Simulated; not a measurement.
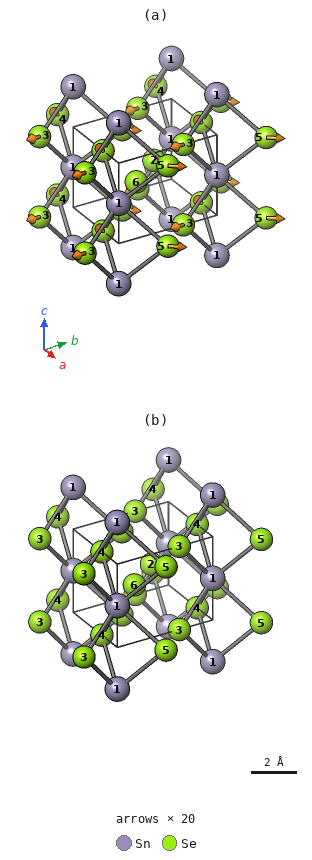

The structure of a crystal of SnSe5 (a generated structure, set up in P-62m) before (top) and after (bottom) a relaxation, at one scale. The orange arrows give the displacements (the part carried along by the change of the cell is left out), 20 times their true length.

The picture is a ball-and-stick view of the cell of the calculation, seen slightly off an axis.

The calculation used DFT PBE, scalar-relativistic, plane waves, PAW. (plane-wave cutoff 420 eV; k-point mesh 6 × 6 × 10; occupations gaussian; smearing width 0.1 eV; no spin polarisation; cell and atoms relaxed; force threshold 0.01 eV/Å; at most 80 steps)

Describe what moved and what it gained.

Answer. The largest moves relative to the cell, 0.046 Å, are those of Se3, Se4 and Se5. Se4 goes along −a. Sn stays in place. The volume changes by −2.5 %, with a = b 6.672 → 6.472 Å (−3.0 %), c 3.778 → 3.914 Å (+3.6 %). Some distances before and after: Sn1–Se3 2.965 → 2.992 Å. Among the angles between lasting bonds that change: Sn1–Se4–Sn1 79.2° → 81.7°, Se3–Sn1–Se3 79.2° → 81.7°. The space group stays P-62m (No. 189). The energy falls by 8.6 meV per atom in 4 accepted moves (5 points after the start). The largest force component goes from 0.045 to 0.00015 eV/Å. Pressure: −0.47 GPa at the start and 0.00 GPa at the end. The SCF was repeated once at an unchanged geometry on a basis and grid sized afresh for the cell, which shifted the energy by less than 0.05 meV per atom at most. The run took 3.7 min on 1 thread of Arm Neoverse V1, with other jobs on the host, peak memory 0.54 GiB.

Limits of the set-up: without a dispersion correction the spacing of layers or molecules that only dispersion holds together is unreliable.
